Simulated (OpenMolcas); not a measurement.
## Excited-state calculation, with input and output: CuF (part 1 of 3)

The run: excited-state calculation of CuF. Method and program: RASPT2/ANO-RCC-VDZP, DKH2 (OpenMolcas 26.06).

The run did not end well. The geometry comes from this level: PBE0-D4/def2-TZVP.

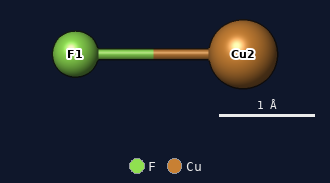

*The structure (ball-and-stick view, seen on its broad side; atoms are numbered from 1 in the order of the input). Sticks mark near contacts.*

### Input file
```
&GATEWAY
Coord=struct.xyz
Basis=ANO-RCC-VDZP
Group=NoSym
&SEWARD
&RASSCF
FileOrb=$CurrDir/step2.RasOrb
Spin=1
Nactel=10 2 2
Inactive=14
Ras1=4
Ras2=2
Ras3=5
CIRoot=3 3 1
OrbListing=Few
OrbAppear=Compact
&CASPT2
Multistate=all
NoMultistate
```

### File struct.xyz
```
2

F      0.751010    -0.268940     0.377080
Cu    -0.751010     0.268940    -0.377080
```

Launch command:
```bash
export MOLCAS_MEM=1860
pymolcas step16.inp > step16.log
```

### Output
```
--- Start Module: gateway ---

                                              &GATEWAY

                       available to each process: 1.9 GB of memory, 1 thread

++    Symmetry information:
      ---------------------

                    Character Table for C1

                             E
                    a        1  x, y, xy, Rz, z, xz, Ry, yz, Rx, I
--

++    Basis set information:
      ----------------------

      Basis set label: F.ANO-RCC...3S2P1D.

      Electronic valence basis set:
      ------------------
      Associated Effective Charge   9.000000 au
      Associated Actual Charge      9.000000 au
      Nuclear Model: Point charge

      Shell  nPrim  nBasis  Cartesian Spherical Contaminant
         s      14       3        X
         p       9       2        X
         d       4       1                 X

      Basis set label: CU.ANO-RCC...5S4P2D1F.

      Electronic valence basis set:
      ------------------
      Associated Effective Charge  29.000000 au
      Associated Actual Charge     29.000000 au
      Nuclear Model: Point charge

      Shell  nPrim  nBasis  Cartesian Spherical Contaminant
         s      21       5        X
         p      15       4        X
         d      10       2                 X
         f       6       1                 X
--

++    Molecular structure info:
      -------------------------

                    ************************************************
                    **** Cartesian Coordinates / bohr, angstrom ****
                    ************************************************

     Center  Label                x              y              z                     x              y              z
        1      F1               1.419203      -0.508223       0.712578              0.751010      -0.268940       0.377080
        2      CU2             -1.419203       0.508223      -0.712578             -0.751010       0.268940      -0.377080
--

            Nuclear Potential Energy             78.26594492 au

--- Stop Module: gateway /rc=_RC_ALL_IS_WELL_ ---

--- Start Module: seward ---

                                              &SEWARD

                       available to each process: 1.9 GB of memory, 1 thread

               SEWARD will generate:
                  Multipole Moment integrals up to order  2
                  Kinetic Energy integrals
                  Nuclear Attraction integrals (point charge)
                  One-Electron Hamiltonian integrals
                  Velocity integrals
                  Relativistic Douglas-Kroll-Hess integrals:
                    - Parametrization         : EXP
                    - DKH order of Hamiltonian: 2
                    - DKH order of Properties : 0
                         - multipole moment operators
                         - electric potential operators
                         - contact operators
                  Orbital angular momentum around ( -0.7610   0.2725  -0.3821 )
                  Velocity quadrupole around ( -0.7610   0.2725  -0.3821 )
                  Atomic mean-field integrals
                  Two-Electron Repulsion integrals

                   Integrals are discarded if absolute value <: 1.00E-14
                   Integral cutoff threshold is set to       <: 1.00E-16

            Nuclear Potential Energy             78.26594492 au

      Basis set specifications :
      Symmetry species         a
      Basis functions           48

--- Stop Module: seward /rc=_RC_ALL_IS_WELL_ ---
--- Module seward spent 2 seconds ---

--- Start Module: rasscf ---

                                              &RASSCF

                       available to each process: 1.9 GB of memory, 1 thread

      Header of the ONEINT file:
      --------------------------

      OrdInt status: non-squared

      Cartesian coordinates in angstrom:
      -----------------------------------------------------
      No.  Label        X            Y            Z
      -----------------------------------------------------
       1   F1         0.75101000  -0.26894000   0.37708000
       2   CU2       -0.75101000   0.26894000  -0.37708000
      -----------------------------------------------------
      Nuclear repulsion energy =   78.26594492

++    Wave function specifications:
      -----------------------------

      Number of closed shell electrons          28
      Number of electrons in active shells      10
      Max number of holes in RAS1 space          2
      Max nr of electrons in RAS3 space          2
      Number of inactive orbitals               14
      Number of active orbitals                 11
      Number of secondary orbitals              23
      Spin quantum number                      0.0
      State symmetry                             1
--

++    Orbital specifications:
      -----------------------

      Symmetry species                           1
                                                 a
      Frozen orbitals                            0
      Inactive orbitals                         14
      Active orbitals                           11
      RAS1 orbitals                              4
      RAS2 orbitals                              2
      RAS3 orbitals                              5
      Secondary orbitals                        23
      Deleted orbitals                           0
      Number of basis functions                 48
--

++    CI expansion specifications:
      ----------------------------

      Number of CSFs                          1366
      Number of spin combinations             2016
      Number of determinants                  3981
      Number of root(s) required                 3
      Root chosen for geometry opt.              3
      CI roots used                              1     2     3
      weights                                0.333 0.333 0.333
      highest root included in the CI            3
      max. size of the explicit Hamiltonian    200
--

++    Optimization specifications:
      ----------------------------

      RASSCF algorithm: Conventional
      Maximum number of macro iterations       200
      Maximum number of SX iterations          100
      Threshold for RASSCF energy            1.000E-08
      Threshold for max MO rotation          1.000E-01
      Threshold for max BLB element          1.000E-04
      Level shift parameter                  5.000E-01
      Make Quasi-Newton update
--

      The MO-coefficients are taken from the file:
      step2.RasOrb
      Title: RASSCF average (pseudo-natural) orbitals

      Total molecular charge    0.00

      ************************************************************************************************************************
      *                                            Wave function control section                                             *
      ************************************************************************************************************************

                                         RASSCF iterations: Energy and convergence statistics
                                         ----------------------------------------------------

          iter iter root      energy       change     param      element    value   shift minimum  type update hh:mm:ss
 Nr of preliminary CI iterations:   6
 ###############################################################################
 ###    WARNING: Large orbital rotation.                                     ###
 ###############################################################################
      Molecular orbital  24 of symmetry 1 MO space 2  weight is    0.293305
      Total energies have been shifted. Add                -1000.00 au
        1   1   49    0  -752.72461897    0.00E+00   6.80E-01*  25  32 1  9.73E-03*  0.38   0.00    SX    NO    0:00:00
        2   5   15    0  -752.75397784   -2.94E-02* -2.00E-01*  17  32 1 -1.70E-02*  0.38   0.00    SX    NO    0:00:00
        3   4   12    0  -752.75783098   -3.85E-03* -1.37E-01*  18  24 1  1.25E-02*  0.38   0.00    SX    NO    0:00:00
        4   6   12    0  -752.75944095   -1.61E-03*  9.65E-02   17  25 1 -1.35E-02*  0.39   0.00    SX    NO    0:00:00
        5   6   12    0  -752.76031366   -8.73E-04*  1.09E-01*  17  25 1 -1.44E-02*  0.39   2.50    LS   YES    0:00:00
        6   6   11    0  -752.76103364   -7.20E-04*  1.19E-01*  17  25 1 -1.52E-02*  0.40   2.50    LS   YES    0:00:00
        7   6   12    0  -752.76150504   -4.71E-04*  1.20E-01*  17  25 1 -1.58E-02*  0.40   2.50    QN   YES    0:00:00
        8   7   13    0  -752.76272587   -1.22E-03*  2.39E-01*  17  25 1 -1.55E-02*  0.42   1.61    QN   YES    0:00:00
        9   7   12    0  -752.76443417   -1.71E-03*  1.86E-01*  13  29 1 -3.51E-02*  0.44   2.50    LS   YES    0:00:00
       10   7   23    0  -752.76349790    9.36E-04* -1.48E-01*  17  32 1  2.03E-02*  0.45   0.17    SX   YES    0:00:00
       11   5   14    0  -752.76526254   -1.76E-03* -1.50E-01*  12  31 1  3.46E-02*  0.45   2.50    LS   YES    0:00:00
       12   5   18    0  -752.76601548   -7.53E-04* -8.85E-02   13  29 1  4.50E-02*  0.45   1.16    QN   YES    0:00:00
       13   7   16    0  -752.76766832   -1.65E-03* -9.32E-02   17  32 1 -9.29E-03*  0.46   1.25    QN   YES    0:00:00
       14   6   15    0  -752.76833796   -6.70E-04* -8.99E-02   17  32 1 -1.21E-02*  0.46   1.40    QN   YES    0:00:00
       15   7   16    0  -752.76912414   -7.86E-04* -3.45E-02   17  25 1  1.06E-02*  0.47   1.14    QN   YES    0:00:00
       16   6   16    0  -752.76954126   -4.17E-04* -1.79E-01*  17  25 1  1.09E-02*  0.47   1.77    QN   YES    0:00:00
       17   8   17    0  -752.76962656   -8.53E-05* -2.69E-02   12  31 1 -2.39E-02*  0.49   0.51    SX   YES    0:00:00
       18   6   15    0  -752.77112663   -1.50E-03* -8.18E-02   17  32 1  1.38E-02*  0.49   1.23    QN   YES    0:00:00
       19   6   14    0  -752.77236448   -1.24E-03* -1.94E-01*  10  40 1  1.65E-02*  0.49   1.48    QN   YES    0:00:00
       20   7   14    0  -752.77368301   -1.32E-03* -4.66E-02   13  29 1  3.80E-02*  0.48   1.15    QN   YES    0:00:00
       21   6   14    0  -752.77408313   -4.00E-04* -5.73E-02   11  30 1 -2.26E-02*  0.47   2.50    LS   YES    0:00:00
       22   7   15    0  -752.77382494    2.58E-04*  6.46E-02   11  30 1 -2.62E-02*  0.45   0.20    QN   YES    0:00:00
       23   7   15    0  -752.77457858   -7.54E-04*  1.73E-01*  11  30 1 -2.20E-02*  0.46   2.19    QN   YES    0:00:00
       24   7   15    0  -752.77480070   -2.22E-04*  6.88E-02   11  30 1  1.52E-02*  0.48   0.53    LS   YES    0:00:00
       25   7   14    0  -752.77524698   -4.46E-04* -5.94E-02   16  21 1  8.42E-03*  0.47   1.21    QN   YES    0:00:00
       26   6   13    0  -752.77549496   -2.48E-04* -7.41E-02   18  23 1  9.02E-03*  0.47   2.50    LS   YES    0:00:00
       27   7   14    0  -752.77528674    2.08E-04* -3.98E-02   12  31 1 -1.50E-02*  0.46   0.16    LS   YES    0:00:00
       28   6   14    0  -752.77547114   -1.84E-04* -1.44E-01*  13  29 1 -1.98E-02*  0.46   1.59    QN   YES    0:00:00
       29   7   15    0  -752.77497261    4.99E-04* -6.31E-02   17  32 1 -1.29E-02*  0.48   0.28    LS   YES    0:00:00
       30   6   14    0  -752.77553088   -5.58E-04* -7.94E-02   11  30 1  1.24E-02*  0.47   1.55    QN   YES    0:00:00
       31   7   14    0  -752.77568073   -1.50E-04*  1.36E-02   18  23 1  7.65E-03*  0.46   0.54    QN   YES    0:00:00
       32   7   14    0  -752.77595962   -2.79E-04*  7.21E-02   12  31 1 -1.05E-02*  0.46   1.44    QN   YES    0:00:00
       33   7   15    0  -752.77606037   -1.01E-04*  3.68E-02   11  30 1  1.47E-02*  0.47   0.62    QN   YES    0:00:00
       34   7   13    0  -752.77620467   -1.44E-04* -1.01E-02   11  30 1 -8.38E-03*  0.47   0.79    QN   YES    0:00:00
       35   5   12    0  -752.77622596   -2.13E-05* -1.46E-02   12  31 1 -5.40E-03*  0.47   2.50    LS   YES    0:00:00
       36   6   13    0  -752.77621634    9.62E-06* -3.84E-03    9  39 1 -5.59E-03*  0.47   0.26    SX   YES    0:00:00
       37   5   12    0  -752.77623485   -1.85E-05* -9.53E-03   11  33 1 -2.19E-03*  0.47   1.00    QN   YES    0:00:00
       38   6   11    0  -752.77625007   -1.52E-05* -1.37E-02   10  40 1  2.33E-03*  0.46   2.50    LS   YES    0:00:00
       39   7   13    0  -752.77622826    2.18E-05* -8.25E-03    9  39 1  3.61E-03*  0.46   0.12    LS   YES    0:00:00
       40   6   12    0  -752.77624759   -1.93E-05* -4.11E-02   11  30 1 -3.39E-03*  0.46   1.65    QN   YES    0:00:00
       41   8   14    0  -752.77601091    2.37E-04* -2.41E-02   12  46 1  6.96E-03*  0.47   0.10    LS   YES    0:00:00
       42   6   12    0  -752.77622196   -2.11E-04* -9.07E-02   11  30 1  8.36E-03*  0.47   1.66    QN   YES    0:00:00
       43   8   15    0  -752.77502958    1.19E-03* -4.79E-02   11  33 1  1.54E-02*  0.45   0.12    LS   YES    0:00:00
       44   6   14    0  -752.77606697   -1.04E-03* -1.80E-01*  11  30 1 -2.06E-02*  0.46   1.64    QN   YES    0:00:00
       45   7   17    0  -752.77183865    4.23E-03* -8.18E-02   11  33 1 -3.20E-02*  0.48   0.15    LS   YES    0:00:00
       46   6   15    0  -752.77531980   -3.48E-03* -2.87E-01*  11  30 1  4.10E-02*  0.47   1.65    QN   YES    0:00:00
       47   8   20    0  -752.76388612    1.14E-02* -1.12E-01*  11  33 1  4.79E-02*  0.40   0.17    LS   YES    0:00:00
       48   6   16    0  -752.77316122   -9.28E-03* -3.38E-01*  11  30 1 -6.99E-02*  0.44   1.60    QN   YES    0:00:00
       49   7   16    0  -752.76606622    7.10E-03* -1.16E-01*  11  33 1 -4.34E-02*  0.48   0.27    LS   YES    0:00:00
       50   6   17    0  -752.77379771   -7.73E-03* -5.24E-02   11  30 1  6.44E-02*  0.48   1.53    LS   YES    0:00:00
       51   6   15    0  -752.77557465   -1.78E-03* -5.09E-02   11  30 1  3.07E-02*  0.47   2.50    QN   YES    0:00:00
       52   6   13    0  -752.77622001   -6.45E-04* -6.31E-02   11  30 1  1.13E-02*  0.46   2.50    LS   YES    0:00:00
       53   7   15    0  -752.77577387    4.46E-04* -3.28E-02   11  33 1  9.47E-03*  0.45   0.19    LS   YES    0:00:00
       54   6   13    0  -752.77617931   -4.05E-04* -6.96E-02   11  30 1 -1.27E-02*  0.46   1.59    QN   YES    0:00:00
       55   7   15    0  -752.77565950    5.20E-04* -3.47E-02   11  33 1 -1.27E-02*  0.47   0.21    LS   YES    0:00:00
       56   6   14    0  -752.77617875   -5.19E-04* -8.94E-02   11  30 1  1.37E-02*  0.47   1.54    QN   YES    0:00:00
       57   7   15    0  -752.77485461    1.32E-03* -4.54E-02   11  30 1 -2.10E-02*  0.45   0.16    LS   YES    0:00:00
       58   6   14    0  -752.77604379   -1.19E-03* -9.92E-02   11  30 1 -2.17E-02*  0.46   1.60    QN   YES    0:00:00
       59   7   15    0  -752.77485255    1.19E-03* -4.64E-02   11  33 1 -1.96E-02*  0.47   0.22    LS   YES    0:00:00
       60   6   14    0  -752.77607011   -1.22E-03* -1.57E-01*  11  30 1  2.12E-02*  0.47   1.53    QN   YES    0:00:00
       61   7   16    0  -752.77075828    5.31E-03* -7.36E-02   11  30 1 -3.99E-02*  0.43   0.13    LS   YES    0:00:00
       62   6   16    0  -752.77516878   -4.41E-03* -1.90E-01*  11  30 1 -4.44E-02*  0.45   1.65    QN   YES    0:00:00
       63   7   17    0  -752.77139625    3.77E-03* -7.68E-02   11  33 1 -3.41E-02*  0.48   0.25    LS   YES    0:00:00
       64   6   15    0  -752.77540929   -4.01E-03* -3.27E-01*  11  30 1  4.12E-02*  0.47   1.52    QN   YES    0:00:00
       65   8   27    0  -752.75275277    2.27E-02* -1.25E-01*  11  33 1  7.81E-02*  0.38   0.14    LS   YES    0:00:00
       66   6   20    0  -752.76925042   -1.65E-02* -3.03E-01*  11  30 1 -9.97E-02*  0.42   1.67    QN   YES    0:00:00
       67   7   17    0  -752.77278840   -3.54E-03* -1.08E-01*  12  46 1  2.82E-02*  0.47   0.50    LS   YES    0:00:00
       68   6   15    0  -752.77604454   -3.26E-03* -2.19E-01*  11  30 1  2.61E-02*  0.46   1.26    QN   YES    0:00:00
       69   7   16    0  -752.76768554    8.36E-03* -9.86E-02   11  30 1 -5.94E-02*  0.42   0.12    LS   YES    0:00:00
       70   6   16    0  -752.77396004   -6.27E-03* -1.95E-01*  11  30 1 -6.34E-02*  0.44   1.71    QN   YES    0:00:00
       71   7   17    0  -752.77453728   -5.77E-04* -8.18E-02   12  46 1  1.72E-02*  0.47   0.46    LS   YES    0:00:00
       72   7   15    0  -752.77608254   -1.55E-03* -8.05E-02   11  30 1  1.64E-02*  0.46   1.24    QN   YES    0:00:00
       73   6   15    0  -752.77525433    8.28E-04* -4.13E-02   11  30 1 -2.29E-02*  0.45   0.18    LS   YES    0:00:00
       74   6   15    0  -752.77596801   -7.14E-04* -6.03E-02   11  30 1 -2.05E-02*  0.46   1.64    QN   YES    0:00:00
       75   6   15    0  -752.77585321    1.15E-04* -2.50E-02   11  33 1 -1.03E-02*  0.46   0.36    LS   YES    0:00:00
       76   7   14    0  -752.77609831   -2.45E-04* -4.01E-02   11  30 1  8.27E-03*  0.46   1.39    QN   YES    0:00:00
       77   7   14    0  -752.77600331    9.50E-05* -1.88E-02   11  30 1 -1.10E-02*  0.46   0.30    LS   YES    0:00:00
       78   6   14    0  -752.77612141   -1.18E-04* -1.81E-02   11  30 1 -8.64E-03*  0.46   1.44    QN   YES    0:00:00
       79   6   14    0  -752.77612284   -1.44E-06*  1.37E-02   13  29 1 -9.44E-03*  0.46   0.42    SX   YES    0:00:00
       80   7   13    0  -752.77617783   -5.50E-05*  1.49E-02   10  40 1  6.60E-03*  0.46   0.72    QN   YES    0:00:00
       81   6   12    0  -752.77622241   -4.46E-05*  2.13E-02   18  24 1  1.89E-03*  0.46   2.50    LS   YES    0:00:00
       82   7   13    0  -752.77619887    2.35E-05*  1.06E-02   10  40 1 -6.32E-03*  0.46   0.27    LS   YES    0:00:00
       83   6   13    0  -752.77622341   -2.45E-05*  1.69E-02   11  30 1 -5.33E-03*  0.46   1.46    QN   YES    0:00:00
       84   7   12    0  -752.77621205    1.14E-05*  8.13E-03   12  46 1  1.87E-03*  0.46   0.30    LS   YES    0:00:00
       85   7   13    0  -752.77622837   -1.63E-05*  2.65E-02   18  24 1  1.67E-03*  0.46   1.41    QN   YES    0:00:00
```

Time and hardware: the OpenMolcas run behind this (2 atoms in its input) lasted 80 s of wall time on one thread of Arm Neoverse V2. The host was shared, so the time is rough.
